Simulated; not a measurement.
# Layer-resolved density of states of Si/Mo(110)

The density of states of Si/Mo(110), projected onto the atoms of each layer (PBE, 6 × 6 k-points in the plane). Symbols along the top name the layers, the dashed line is the Fermi level. The brightest or darkest 1 % of values share one colour.

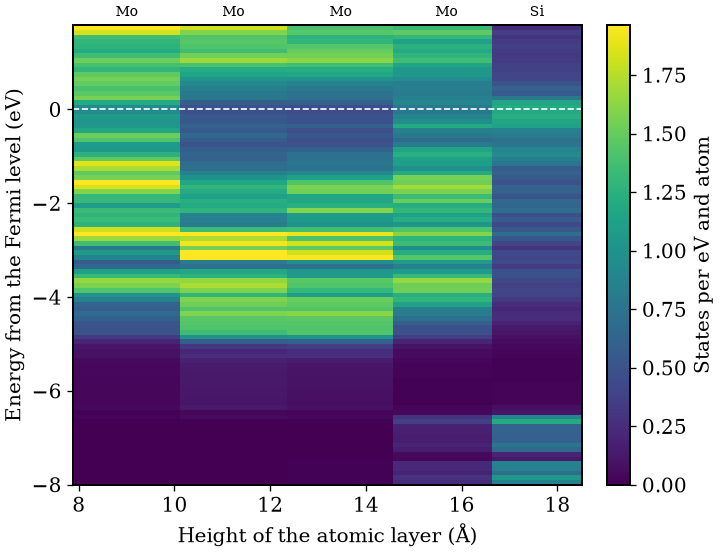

Within 1 eV of the Fermi level the Mo layer at 9.0 Å has the most states, 1.26 per eV and atom, and the Mo layers at 11.2 and 13.5 Å the fewest, 0.71. There is one Si atom to 14.0 Å² of surface. Si sits on the upper face alone. The lower face is bare. Only some of the empty bands were computed, so the map stops below the last of them and may lack states near its top.

Cost of the run (relaxation of atoms and DOS, PBE, SiMo8, 18 atoms, k-mesh 6×6×1, cutoff 420 eV): 4.6 min of wall time on 4 threads of Arm Neoverse V1, shared host.
